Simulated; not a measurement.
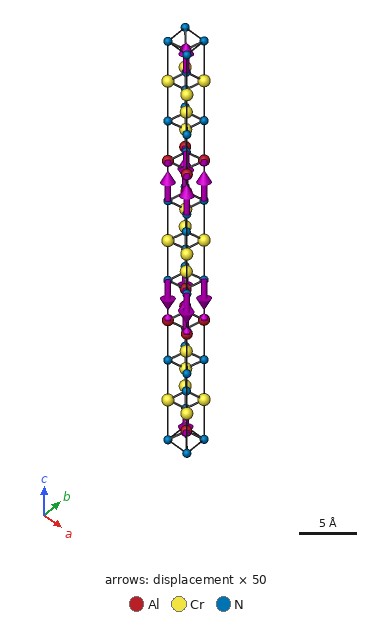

This is a relaxation of solid Al2Cr3N5 (a generated structure, set up in R-3m) (coarse preliminary run). The starting structure is drawn; purple arrows show the displacements (the part carried along by the change of the cell is left out), magnified 50 times.

A ball-and-stick model of the conventional cell (3 times the calculation's cell), seen from a free direction. Lengths and directions refer to the drawn axes.

Method: DFT PBE, scalar-relativistic, plane waves, PAW. (plane-wave cutoff 420 eV; k-point mesh 6 × 6 × 6; occupations gaussian; smearing width 0.1 eV; collinear spin; cell and atoms relaxed; force threshold 0.04 eV/Å; at most 70 steps)

**What did the optimiser do to the structure, and how much energy did it gain?**

The energy falls by 453 meV per atom in 5 accepted moves (7 points after the start). Largest force component: 0.47 eV/Å at the start, 0.014 eV/Å at the end. The pressure goes from −37.86 to 0.17 GPa. The SCF was repeated twice at an unchanged geometry on a basis and grid sized afresh for the cell, which shifted the energy by 3.1 meV per atom at most. The largest moves relative to the cell, 0.060 Å, are those of N atoms. By element the largest moves are N 0.060 Å, Al 0.013 Å, Cr 0.009 Å. Cell: a = b 3.217 → 2.914 Å (−9.4 %), c 39.396 → 35.694 Å (−9.4 %). Volume −25.7 %. Some distances before and after: Al–N 2.275 → 2.034 Å, Cr–N 2.275 → 2.052 Å, Cr–N 2.275 → 2.101 Å. Among the angles between lasting bonds that change: Al–N–Cr 180.0° → 177.4°, Cr–N–Cr 90.0° → 87.8°, N–Cr–N 90.0° → 87.8°. The space group stays R-3m (No. 166). The run took 61 s on 4 threads of Arm Neoverse V1 (shared host), peak memory 0.68 GiB.
